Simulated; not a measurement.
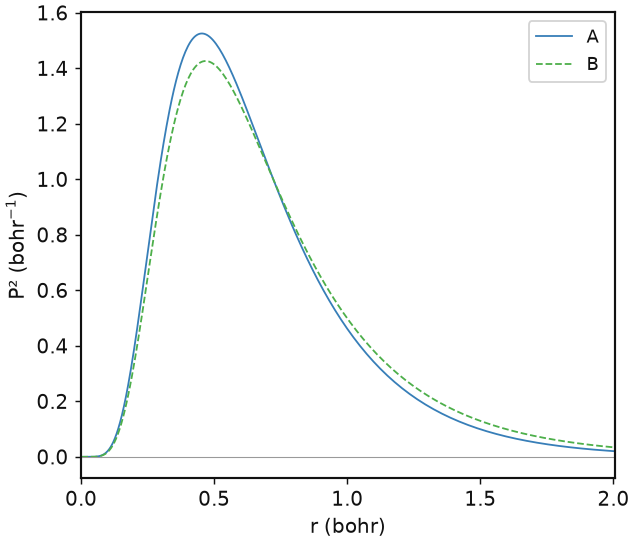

Two nuclei with the same 68 electrons, [Xe] 4f14, were computed: Hf⁴⁺; Lu³⁺. Theory: scalar-relativistic Kohn-Sham, LDA (Slater exchange, Perdew-Wang correlation), spin-unpolarised, spherical densities, finite nucleus (computed with the in-house radial solver).

The plot shows P² of the 4f orbital in both runs (large components where relativistic).

**Which curve belongs to which run?**

A is Hf⁴⁺ (⟨r⟩ = 0.669 bohr, eigenvalue −58.3 eV); B is Lu³⁺ (⟨r⟩ = 0.716 bohr, eigenvalue −36.6 eV). The larger nuclear charge pulls the orbital in.

Time and hardware: of two timed runs behind this, the shorter needed 2.3 s of wall time and the longer 3.3 s, on one thread (processor not recorded).
